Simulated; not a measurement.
# 4-layer F-CC-F chair (AA) in a perpendicular field, part 2 of 2

Aim: how the 4-layer F-CC-F chair (AA) screens a field along its normal, and what the field does to its bands. A positive field points along +c.

Plane-wave DFT, PBE-D3(BJ), built-in PAW (set soft_1); PAW set soft_1.

So far. Step 2 (Relaxation): The lattice constant a goes from 2.508 to 2.598 Å.

## Step 3: Single point, field 0

A sawtooth potential applies the field, turning back in the middle of the vacuum. With the dipole correction the typed value is the field outside the slab. The induced dipole is small, so the SCF threshold is tight.

The cell differs from the one that the last finished run ended in (c 72.567 → 39.044 Å).

File input.yaml:

```yaml
crystal:
  lattice:
    - [2.5975009489, 0.0, 0.0]
    - [-1.2987504745, 2.2495018081, 0.0]
    - [0.0, 0.0, 39.0443511577]
  atoms:
    - { symbol: F, position: [0.6666666667, 0.3333333333, 0.230507096] }
    - { symbol: C, position: [0.6666666667, 0.3333333333, 0.2656548317] }
    - { symbol: C, position: [0.3333333333, 0.6666666667, 0.2782519064] }
    - { symbol: F, position: [0.3333333333, 0.6666666667, 0.3133915602] }
    - { symbol: F, position: [0.6666666667, 0.3333333333, 0.3825900114] }
    - { symbol: C, position: [0.6666666667, 0.3333333333, 0.417728827] }
    - { symbol: C, position: [0.3333333333, 0.6666666667, 0.4303234915] }
    - { symbol: F, position: [0.3333333333, 0.6666666667, 0.4654622541] }
    - { symbol: F, position: [0.6666666667, 0.3333333333, 0.5345377459] }
    - { symbol: C, position: [0.6666666667, 0.3333333333, 0.5696765085] }
    - { symbol: C, position: [0.3333333333, 0.6666666667, 0.582271173] }
    - { symbol: F, position: [0.3333333333, 0.6666666667, 0.6174099886] }
    - { symbol: F, position: [0.6666666667, 0.3333333333, 0.6866084398] }
    - { symbol: C, position: [0.6666666667, 0.3333333333, 0.7217480936] }
    - { symbol: C, position: [0.3333333333, 0.6666666667, 0.7343451683] }
    - { symbol: F, position: [0.3333333333, 0.6666666667, 0.769492904] }
kpoints:
  mp_grid: { grid: [24, 24, 1] }
  band_path:
    path: [[0, 0, 0], [0.5, 0, 0], [0.33333333, 0.33333333, 0], [0, 0, 0]]
    npoints: 16
hamiltonian:
  xc: pbe
  dispersion: d3bj
  pseudopotentials: { kind: paw, paw: { folder: soft_1 } }
scf:
  occupations: { method: fermi_dirac, width: 0.02585 }
  convergence: { dr2_threshold: 1.0e-10 }
efield:
  axis: 3
  dipole_correction: true
  ramp_position: 0.97
  ramp_width: 0.06
  amplitude: 0
output:
  dos: { projected: true, e_range: [-6, 5] }
  write_potential: true
  write_density: true
  volumetric_format: npy
  elf: true
```

On the command line:

```sh
$ dft run input.yaml --threads 4 --pin off --max-ram 8192MiB --backend cpu --events-out ev --progress --plain --runs-dir out
```

Numbers of over 12 decimals in the logs are rounded to 6 here.

Output:

```text
[...]
Crystal: 16 atoms, lattice volume = 228.139 Å³
Basis set: ecut = 420 eV, 4577 PW (Γ)
Bands: 60, of which v1, the nominal top of the filled ones, is band 44 counted from 1 (43 counted from 0)
Symmetry: 6 space group operations
k-points: 61 of 576 (time reversal used)
[...]
SCF iter   1: F=—  HF=-8469.628885 eV  |F-HF|=—  |Δ(HF+E_count)|=         —  Δρ=9.97e-2  dr2=1.03e1  ethr=3.10e-3  p=0.000 e·Å  D=2.84e-13 V/Å  ΔV_dip=-0.00 eV  dr2_dipole=2.68e-8  V_vac-E_F(+/−)=6.97/6.97 eV  ⟨swp⟩=6.9  Hψ=15459  notcnv=0  defer=167
efield: sawtooth ramp at fractional position 0.9700 (set: `efield.ramp_position`, or a place that a band, a saddle search or an elastic batch's reference lends), width 0.0600; the density the first Hamiltonian is built on has a dipole p = 0.000 e·Å; the dipole correction subtracts the counter field D = 2.84e-13 V/Å, which shifts the + side's vacuum level by -0.00 eV against the − side's; the planar-averaged density in the ramp window peaks in size at 5.3e-7 e/Å³
[...]
SCF iter   2: F=—  HF=-8467.010955 eV  |F-HF|=—  |Δ(HF+E_count)|=    2.62e0  Δρ=4.64e-2  dr2=1.86e0  ethr=3.10e-3  p=-0.000 e·Å  D=-4.61e-5 V/Å  ΔV_dip=0.00 eV  dr2_dipole=5.75e-10  V_vac-E_F(+/−)=6.63/6.63 eV  ⟨swp⟩=2.1  Hψ=7169  notcnv=0  defer=712
[...]
SCF iter  12: F=-8466.606888 eV  HF=-8466.606888 eV  |F-HF|=2.44e-10  |Δ(HF+E_count)|=  2.18e-11  Δρ=1.88e-7  dr2=5.63e-11  ethr=1.00e-12  p=0.000 e·Å  D=9.45e-8 V/Å  ΔV_dip=-0.00 eV  dr2_dipole=9.98e-14  V_vac-E_F(+/−)=6.17/6.17 eV  ⟨swp⟩=15.7  Hψ=17772  notcnv=0
SCF 1 converged in 12 iterations: F = -8466.606888 eV  dr2 = 5.63e-11
[...]
NSCF: frozen V_eff on 49 k-points
efield: sawtooth ramp at fractional position 0.9700 (kept from the solve that this one continues, or follows in the run), width 0.0600; the density the first Hamiltonian is built on has a dipole p = 0.000 e·Å; the dipole correction subtracts the counter field D = 9.45e-8 V/Å, which shifts the + side's vacuum level by -0.00 eV against the − side's; the planar-averaged density in the ramp window peaks in size at 1.6e-5 e/Å³
[...]
SCF converged after 12 iterations
Free energy (F): -8466.606888 eV
[...]
Internal energy: -8466.606888 eV  (E = F + TS)
E sigma→0 (E₀):  -8466.606888 eV
Fermi energy:    1.291706 eV
Dipole field:    D = -0.000000 V/Å  (p = -0.000000 e·Å, saw-weighted, corrected)
Work function:   Φ+ = 6.1655 eV   Φ− = 6.1658 eV
Levels:          The Fermi level and band energies are counted from a zero that moves with the ramp; work functions are not
[...]
--- Band table (eV; the first three rows and the last of 61) ---
  k-point 0: bands = [... 40 lower, -0.2480, -0.2480, -0.2456, -0.2456, 2.7707, 2.8953, 3.0645, 3.2162, ... 12 higher]
  k-point 1: bands = [... 40 lower, -0.3007, -0.2964, -0.2921, -0.2895, 2.8740, 2.9988, 3.1689, 3.3219, ... 12 higher]
  k-point 2: bands = [... 40 lower, -0.4234, -0.4184, -0.4132, -0.4099, 3.1400, 3.2640, 3.4338, 3.5879, ... 12 higher]
  k-point 60: bands = [... 40 lower, -3.3096, -3.2722, -3.2292, -3.1959, 8.6325, 8.6325, 8.6611, 8.6611, ... 12 higher]
```

Wall time 34 s (4 threads of Intel Xeon Platinum 8375C at 2.90GHz (Ice Lake), shared host); peak memory 1.2 GiB; 2.2 min of CPU time.

This step gave:

```
dipole along the normal            : -3.83e-7 e·Å
gap along the path                 : 3.016 eV
smallest direct gap along the path : 3.016 eV
ionisation energy, upper face      : 7.703 eV
electron affinity, upper face      : 4.687 eV
gap, the smaller of path and mesh  : 3.016 eV
```

The electron's electrostatic potential energy less the Fermi level oscillates, so the rows of the table below give means over windows of 2.5 Å about each position, cut where the curve ends. Its maxima inside the range that stand out by 2 % of the span (Å: eV): 10.6: -9.58, 13.6: 1.92, 16.5: -9.59, 19.5: 1.90, 22.6: -9.59, 25.5: 1.92, 28.5: -9.58. Its minima: 10.1: -9.92, 11.1: -9.92, 16.1: -9.92, 17.1: -9.92, 22.0: -9.92, 23.0: -9.92, 27.9: -9.92, 28.9: -9.92.

Running mean over a fixed 2.7 Å (it still follows the layers) of the planar mean; the ramp of the sawtooth is left out. Electron's electrostatic potential energy less the Fermi level against z; means over each step:

```tsv
z (Å)	electron's electrostatic potential energy less the Fermi level (eV)
5.0	6.17
7.5	3.99
10.0	-7.74
12.5	-2.16
15.0	-3.69
17.5	-6.44
20.0	0.222
22.5	-9.02
25.0	0.290
27.5	-6.51
30.0	-3.44
32.5	5.76
35.0	6.17
```

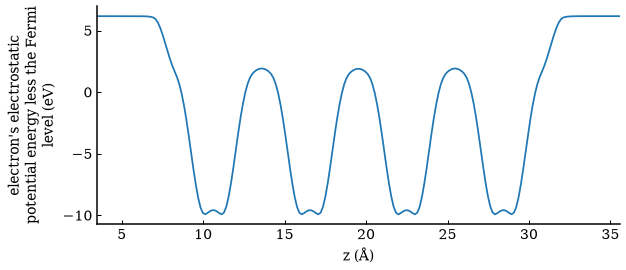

Electron's electrostatic potential energy less the Fermi level, plotted against z.

The density of states has structure finer than the step of the table below, so its rows give means over 0.5 eV, whole bins alone (the curve runs from -6 to 3.46 eV). Peaks (eV: height): -5.48: 28.1, -5.09: 24.1, -2.99: 8.95.

Density of states against energy, zero at the Fermi level of the run, which the smearing sets inside the gap; means over each step:

```tsv
energy (eV)	density of states (states/eV a cell)
-5.5	13.1
-5.0	15.4
-4.5	5.31
-4.0	3.83
-3.5	4.35
-3.0	6.01
-2.5	3.31
-2.0	2.10
-1.5	0.615
-1.0	0
-0.5	0
0.0	0
0.5	0
1.0	0
1.5	0.0969
2.0	0.552
2.5	0.884
3.0	1.31
```

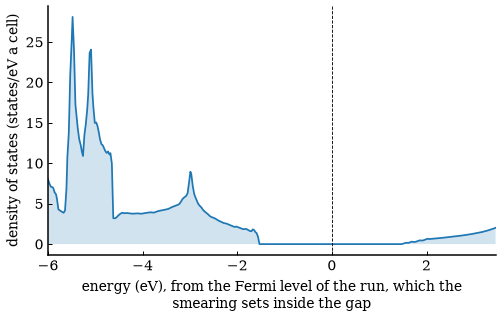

Density of states against energy.

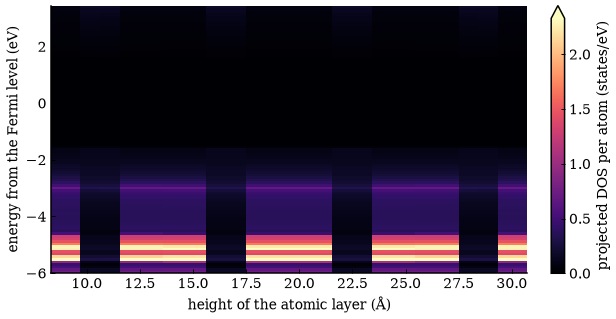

Projected DOS per atom over height of the atomic layer and energy from the Fermi level. Layers: F C C F F C C F F C C F F C C F from below.

Electronic bands along the path, in eV, zero at the Fermi level of the run, which the smearing sets inside the gap:

```tsv
point	band 41	band 42	band 43	band 44	band 45	band 46	band 47	band 48
Γ	-1.54	-1.54	-1.54	-1.54	1.48	1.60	1.77	1.92
M	-2.99	-2.98	-2.96	-2.95	3.89	3.91	3.92	3.93
K	-4.60	-4.56	-4.52	-4.49	7.34	7.34	7.37	7.37
Γ	-1.54	-1.54	-1.54	-1.54	1.48	1.60	1.77	1.92
```

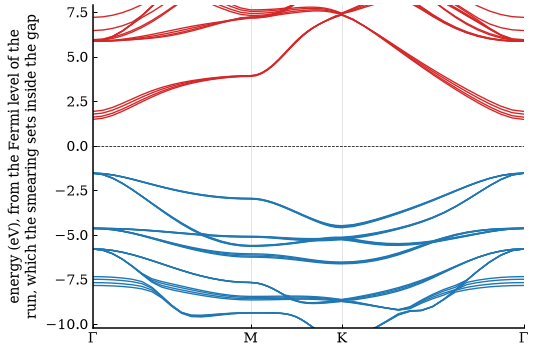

Electronic bands along the path; lines of filled and empty bands in two colours.

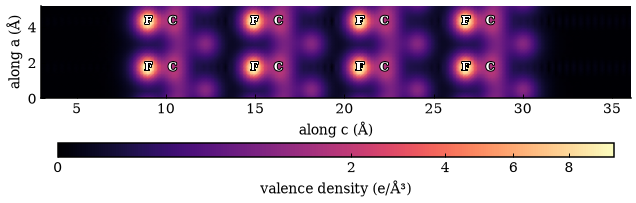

Valence density in the ca plane at fractional y = 0.333, with atoms of F and C within 0.2 Å of it. It is the smooth field of the valence electrons, not physical close to the nuclei. The colour scale is stretched toward low values. The far vacuum is left out of the map.

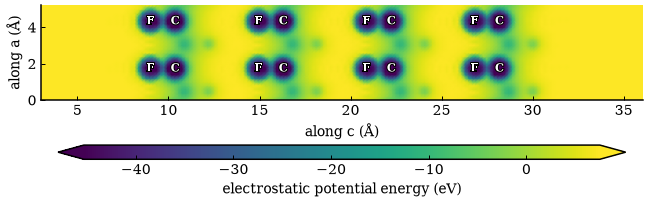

Electrostatic potential energy in the ca plane at fractional y = 0.333, with atoms of F and C within 0.2 Å of it. With pseudopotentials it is smooth inside the atoms' cores, unlike the true potential. The far vacuum is left out of the map.

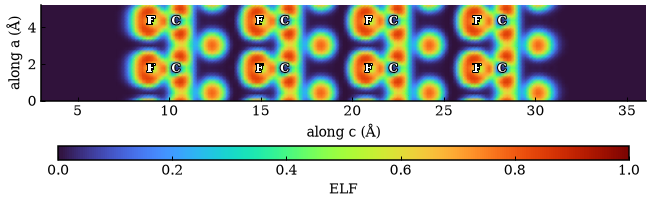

ELF in the ca plane at fractional y = 0.333, with atoms of F and C within 0.2 Å of it. It is the smooth field of the valence electrons, not physical close to the nuclei. The far vacuum is left out of the map.

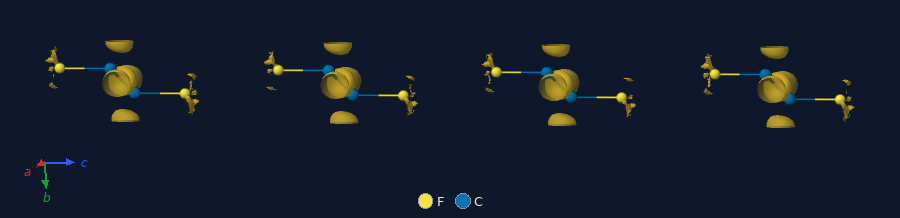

Surface of ELF = 0.85.

The gap is 3.02 eV, with the valence edge 7.70 eV and the conduction edge 4.69 eV under the upper vacuum level.

## Step 4: Atoms held, field 0.1 V/Å

Edit input.yaml of step 3 so:

```diff
@@ -37,7 +37,6 @@
   dipole_correction: true
-  ramp_position: 0.97
-  ramp_width: 0.06
-  amplitude: 0
+  ramp_position: 0.9616
+  ramp_width: 0.0768
+  amplitude: 0.1
 output:
-  dos: { projected: true, e_range: [-6, 5] }
   write_potential: true
@@ -45,2 +44 @@
   volumetric_format: npy
-  elf: true
```

Output:

```text
[...]
Crystal: 16 atoms, lattice volume = 228.139 Å³
Basis set: ecut = 420 eV, 4577 PW (Γ)
Bands: 60, of which v1, the nominal top of the filled ones, is band 44 counted from 1 (43 counted from 0)
Symmetry: 6 space group operations
k-points: 61 of 576 (time reversal used)
[...]
k-point 0: bands = [... 40 lower, -0.1266, -0.1266, 0.1249, 0.1249, 2.5371, 2.8603, 3.1265, 3.4220, ... 12 higher]
  k-point 1: bands = [... 40 lower, -0.2536, -0.1709, -0.0020, 0.0807, 2.6406, 2.9644, 3.2309, 3.5269, ... 12 higher]
  k-point 2: bands = [... 40 lower, -0.5417, -0.3374, -0.2925, -0.0408, 2.9060, 3.2299, 3.4965, 3.7924, ... 12 higher]
  k-point 60: bands = [... 40 lower, -3.5072, -3.3775, -3.1280, -2.8709, 8.2871, 8.3148, 8.5396, 8.5679, ... 12 higher]
[key lines of the parts left out:]
SCF converged after 12 iterations
Free energy (F): -8466.609113 eV
Fermi energy:    1.344596 eV
Dipole field:    D = 0.035289 V/Å  (p = 0.044491 e·Å, saw-weighted, corrected)
```

Elapsed: 36 s, on 4 threads; peak memory 1.2 GiB; 2.3 min of CPU time.

The dipole is 0.0445 e·Å, and the gap 2.412 eV.

## Step 5: Single point, field -0.1 V/Å

Edit input.yaml of step 4 so:

```diff
@@ -39,3 +39,3 @@
   ramp_width: 0.0768
-  amplitude: 0.1
+  amplitude: -0.1
 output:
```

Output:

```text
[...]
Crystal: 16 atoms, lattice volume = 228.139 Å³
Basis set: ecut = 420 eV, 4577 PW (Γ)
Bands: 60, of which v1, the nominal top of the filled ones, is band 44 counted from 1 (43 counted from 0)
Symmetry: 6 space group operations
k-points: 61 of 576 (time reversal used)
[...]
k-point 0: bands = [... 40 lower, -0.1266, -0.1266, 0.1250, 0.1250, 2.5371, 2.8603, 3.1265, 3.4220, ... 12 higher]
  k-point 1: bands = [... 40 lower, -0.2536, -0.1709, -0.0020, 0.0807, 2.6406, 2.9644, 3.2309, 3.5269, ... 12 higher]
  k-point 2: bands = [... 40 lower, -0.5417, -0.3374, -0.2925, -0.0408, 2.9060, 3.2299, 3.4965, 3.7924, ... 12 higher]
  k-point 60: bands = [... 40 lower, -3.5072, -3.3775, -3.1280, -2.8709, 8.2870, 8.3148, 8.5396, 8.5678, ... 12 higher]
[key lines of the parts left out:]
SCF converged after 12 iterations
Free energy (F): -8466.609113 eV
Fermi energy:    1.344597 eV
Dipole field:    D = -0.035290 V/Å  (p = -0.044493 e·Å, saw-weighted, corrected)
```

Elapsed: 30 s, on 4 threads; peak memory 1.2 GiB.

The dipole is -0.0445 e·Å, and the gap 2.412 eV.

## Step 6: Atoms held, field 0.2 V/Å

Edit input.yaml of step 5 so:

```diff
@@ -39,3 +39,3 @@
   ramp_width: 0.0768
-  amplitude: -0.1
+  amplitude: 0.2
 output:
```

Output:

```text
[...]
Crystal: 16 atoms, lattice volume = 228.139 Å³
Basis set: ecut = 420 eV, 4577 PW (Γ)
Bands: 60, of which v1, the nominal top of the filled ones, is band 44 counted from 1 (43 counted from 0)
Symmetry: 6 space group operations
k-points: 61 of 576 (time reversal used)
[...]
k-point 0: bands = [... 40 lower, -0.0019, -0.0019, 0.4994, 0.4994, 2.1877, 2.7452, 3.2476, 3.7630, ... 12 higher]
  k-point 1: bands = [... 40 lower, -0.1288, -0.0462, 0.3724, 0.4551, 2.2913, 2.8495, 3.3521, 3.8676, ... 12 higher]
  k-point 2: bands = [... 40 lower, -0.4642, -0.1677, 0.0371, 0.3336, 2.5564, 3.1151, 3.6178, 4.1330, ... 12 higher]
  k-point 60: bands = [... 40 lower, -3.2137, -3.1107, -3.0024, -2.4979, 7.9001, 7.9560, 8.4006, 8.4571, ... 12 higher]
[key lines of the parts left out:]
SCF converged after 12 iterations
Free energy (F): -8466.615787 eV
Fermi energy:    1.357115 eV
Dipole field:    D = 0.070579 V/Å  (p = 0.088985 e·Å, saw-weighted, corrected)
```

It took 27 s on 4 threads; peak memory 1.2 GiB; 1.8 min of CPU time.

The dipole is 0.0890 e·Å, and the gap 1.688 eV.

## Step 7: Single point, field 0.3 V/Å

Edit input.yaml of step 6 so:

```diff
@@ -39,3 +39,3 @@
   ramp_width: 0.0768
-  amplitude: 0.2
+  amplitude: 0.3
 output:
```

Output:

```text
[...]
Crystal: 16 atoms, lattice volume = 228.139 Å³
Basis set: ecut = 420 eV, 4577 PW (Γ)
Bands: 60, of which v1, the nominal top of the filled ones, is band 44 counted from 1 (43 counted from 0)
Symmetry: 6 space group operations
k-points: 61 of 576 (time reversal used)
[...]
k-point 0: bands = [... 40 lower, 0.1230, 0.1230, 0.8738, 0.8738, 1.8215, 2.6217, 3.3713, 4.1251, ... 12 higher]
  k-point 1: bands = [... 40 lower, -0.0039, 0.0787, 0.7469, 0.8296, 1.9250, 2.7261, 3.4757, 4.2295, ... 12 higher]
  k-point 2: bands = [... 40 lower, -0.3391, -0.0428, 0.4118, 0.7082, 2.1899, 2.9916, 3.7414, 4.4949, ... 12 higher]
  k-point 60: bands = [... 40 lower, -2.8759, -2.8653, -2.7125, -2.1226, 7.5120, 7.5960, 8.2614, 8.3462, ... 12 higher]
[key lines of the parts left out:]
SCF converged after 13 iterations
Free energy (F): -8466.626910 eV
Fermi energy:    1.361237 eV
Dipole field:    D = 0.105875 V/Å  (p = 0.133485 e·Å, saw-weighted, corrected)
```

Elapsed: 30 s, on 4 threads; peak memory 1.2 GiB.

The dipole is 0.133 e·Å, and the gap 0.948 eV.

## Step 8: Response, atoms held

This step: plane-wave DFT, PBE-D3(BJ), built-in PAW (set soft_1); response to a field along the normal, atoms held; PAW set soft_1.

The dipoles give the slope, and the difference of two potentials shows where the field is screened.

Numbers from this step:

* equivalent conductor thickness p/(ε₀AE): 13.78 Å
* distance between the outer atoms: 21.04 Å

Dipole of the cell against applied field:

```tsv
applied field (V/Å)	dipole of the cell (e·Å)
-0.100	-0.0445
0.000	-3.8e-7
0.100	0.0445
0.200	0.0890
0.300	0.133
```

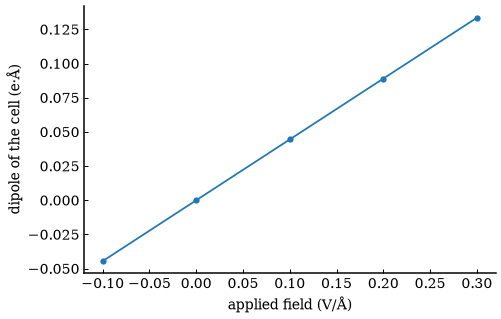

Dipole of the cell against applied field.

The local field over applied field oscillates, so the rows of the table below give means over windows of 2 Å about each position, cut where the curve ends. Its maxima inside the range that stand out by 2 % of the span (Å: value): 13.6: 0.633, 19.5: 0.632, 25.5: 0.633. Its minima: 10.6: 0.224, 16.5: 0.224, 22.6: 0.224, 28.5: 0.224.

Local field over the applied field, running mean. From the potentials at -0.1 and 0.1 V/Å; running mean over 2.8 Å. Local field over applied field against z; means over each step:

```tsv
z (Å)	local field over applied field
6	0.991
8	0.720
10	0.278
12	0.398
14	0.587
16	0.271
18	0.409
20	0.580
22	0.264
24	0.422
26	0.575
28	0.259
30	0.450
32	0.908
34	0.999
```

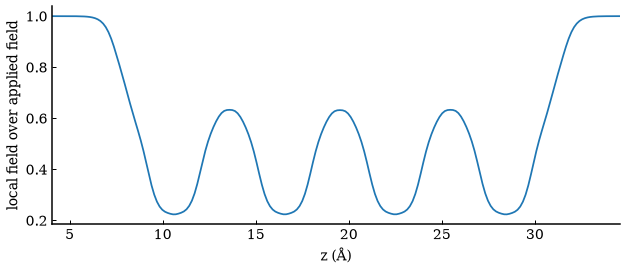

Local field over applied field against z.

The induced electron density oscillates, so the rows of the table below give means over windows of 2 Å about each position, cut where the curve ends. Its first 14 maxima inside the range that stand out by 2 % of the span (Å: e/Å³ per V/Å): 8.5: 0.00456, 9.3: 0.00141, 10.4: 0.00412, 11.6: 0.00116, 12.3: -3.7e-4, 14.5: 0.00455, 15.2: 0.00141, 16.3: 0.00418, 17.5: 0.00117, 18.2: -3.0e-4, 20.4: 0.00455, 21.1: 0.00141, 22.3: 0.00421, 23.4: 0.00117. Its first 14 minima: 9.0: 2.0e-4, 9.7: -0.00119, 10.8: -0.00427, 12.0: -0.0014, 12.7: -0.00455, 14.9: 2.6e-4, 15.6: -0.00117, 16.8: -0.00421, 17.9: -0.00141, 18.7: -0.00455, 20.8: 3.0e-4, 21.5: -0.00117, 22.7: -0.00418, 23.9: -0.00141.

Electrons, planar mean, per unit field. Induced electron density against z; means over each step:

```tsv
z (Å)	induced electron density (e/Å³ per V/Å)
6	1.8e-5
8	0.00191
10	2.2e-4
12	-0.00145
14	0.00124
16	1.3e-4
18	-0.00146
20	0.00135
22	1.5e-5
24	-0.00146
26	0.00147
28	-4.4e-5
30	-0.00152
32	-4.3e-4
34	-8.8e-7
```

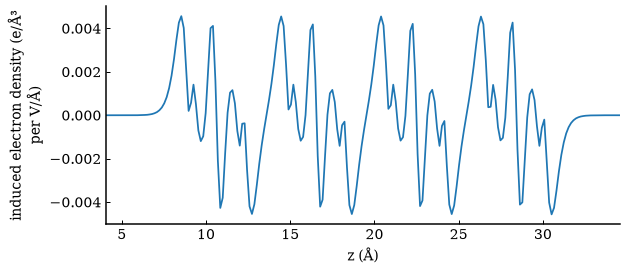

Induced electron density, plotted against z.

The smaller of the gaps on the path and on the k-mesh, counted as 0 under 0.03 eV; in a wide-gap layer a fall can come from a state in the tilted vacuum. The gap by applied field:

```tsv
applied field (V/Å)	gap (eV)
-0.100	2.41
0.000	3.02
0.100	2.41
0.200	1.69
0.300	0.948
```

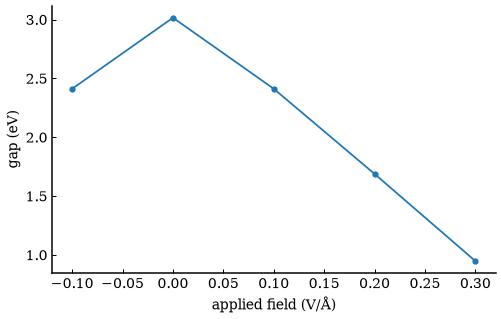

Gap, plotted against applied field.

By hand: between -0.1 and 0.1 V/Å the dipole changes by 0.08898 e·Å, a slope of 0.4449 e·Å²/V. A perfect conductor of thickness t has p = ε₀AEt, so t = 180.95 × 0.4449 / 5.843 = 13.78 Å (e/ε₀ = 180.95 V·Å, A in Å²).

The induced dipole is that of a conductor 13.78 Å thick.

## Step 9: Outcome

```
gap without field                          : 3.02 eV
ionisation energy, upper face              : 7.70 eV
electron affinity, upper face              : 4.69 eV
equivalent conductor thickness, atoms held : 13.8 Å
```

What this shows: The induced dipole equals that of a perfect conductor 13.78 Å thick, while the outer atoms lie 21.04 Å apart; an out-of-plane ε follows only once a thickness t is chosen, by 1 − 1/ε = 13.78 Å / t. The gap goes from 3.02 eV to 0.95 eV at 0.3 V/Å. In a field the lowest empty level of a wide-gap layer can be a state in the vacuum, whose place depends on the cell. With the field reversed the gap is 2.41 eV at -0.1 V/Å. Semilocal functionals give gaps that are too small, and excitons are not included.

[Logs are printed without paths, hosts, clocks, repeated set-up lines and the standing remarks that a program may print on its own settings, such as how far it seeks lower states.]

[Hosts, paths, dates, database ids (printed as entryN), source tags and the programs' standing remarks are cut or masked in the printed files.]

[Maps of the electrostatic potential energy from the program leave out the sawtooth potential of an applied field or a dipole correction, so their vacuum need not be flat; planar profiles and work functions include it.]
